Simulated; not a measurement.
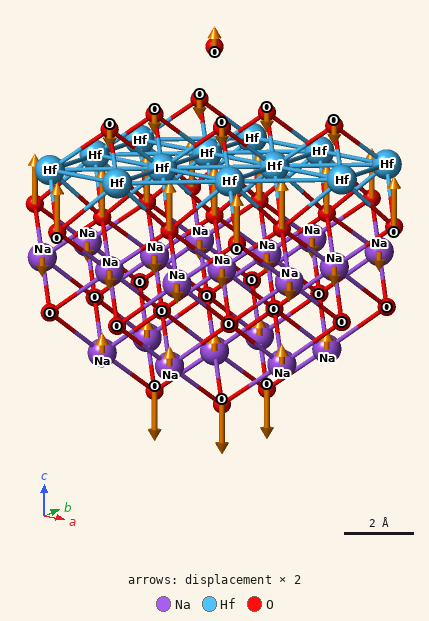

A relaxation of a crystal of Na$_{2}$Hf$_{2}$O$_{5}$ (built on the Ge2Sb2Te5-164 type type). The starting structure is drawn; orange arrows show the displacements (the part carried along by the change of the cell is left out), magnified 2 times.

Style: ball-and-stick. Shown: the atoms within 5.8 Å of the atom that moves most (axes of the cell of the calculation), slightly off an axis.

Method: DFT, PBEsol, plane waves, PAW.

Input file:
```yaml
crystal:
  lattice:
    - [3.30052288, 0.0, 0.0]
    - [-1.65026144, 2.85833666, 0.0]
    - [0.0, 0.0, 13.14451256]
  atoms:
    - { symbol: Na, position: [0.33333333, 0.66666667, 0.897105] }
    - { symbol: Na, position: [0.66666667, 0.33333333, 0.102895] }
    - { symbol: Hf, position: [0.0, 0.0, 0.679932] }
    - { symbol: Hf, position: [0.0, 0.0, 0.320068] }
    - { symbol: O, position: [0.0, 0.0, 0.0] }
    - { symbol: O, position: [0.66666667, 0.33333333, 0.798458] }
    - { symbol: O, position: [0.33333333, 0.66666667, 0.201542] }
    - { symbol: O, position: [0.33333333, 0.66666667, 0.580108] }
    - { symbol: O, position: [0.66666667, 0.33333333, 0.419892] }
kpoints:
  mp_grid: { grid: [9, 9, 2] }
hamiltonian:
  xc: pbesol
scf:
  occupations: { method: fermi_dirac, width: 0.03 }
relax:
  f_tol: 0.01
  cell: {}
  max_steps: 120
```

Command:
```bash
dft run input.yaml --threads 4 --pin off --max-ram 4608MiB --backend cpu --events-out ev --progress --plain --runs-dir out
```

> Atoms of which element are displaced furthest, and by how much?

Oxygen: up to 0.74 Å, against 0.30 Å for sodium.

> Describe the change and its energy.

The largest moves relative to the cell, 0.74 Å, are those of O6 and O7. O7 goes along +c. Largest moves by element: O 0.74 Å, Na 0.30 Å, Hf 0.12 Å. The drawn cell changes as follows: a = b 3.301 → 3.265 Å (−1.1 %), c 13.145 → 13.576 Å (+3.3 %); the volume changes by +1.1 %. Near-neighbour distances that change, for instance: Na1–O6 2.305 → 3.036 Å, Na1–Na2 3.309 → 2.895 Å, Hf4–O7 2.461 → 2.130 Å, Hf4–O9 2.314 → 2.101 Å. Among the angles between lasting bonds that change: Hf4–O7–Hf4 84.2° → 100.1°, Hf4–O9–Hf4 91.0° → 102.0°, O5–Na1–O5 89.9° → 96.9°. The space group stays P-3m1 (No. 164). The energy falls by 652 meV per atom in 11 accepted moves (15 points after the start). The largest force component goes from 5.2 to 0.002 eV/Å. Pressure: −21.54 GPa at the start and 0.01 GPa at the end. The line search rejected the trial step at point 11 of the run. The SCF was repeated 3 times at an unchanged geometry on a basis and grid sized afresh for the cell, which shifted the energy by 0.3 meV per atom at most. The run took 54 s on 4 threads of AMD EPYC 7R43 64-Core Processor (Zen 3) (shared host), peak memory 0.61 GiB.
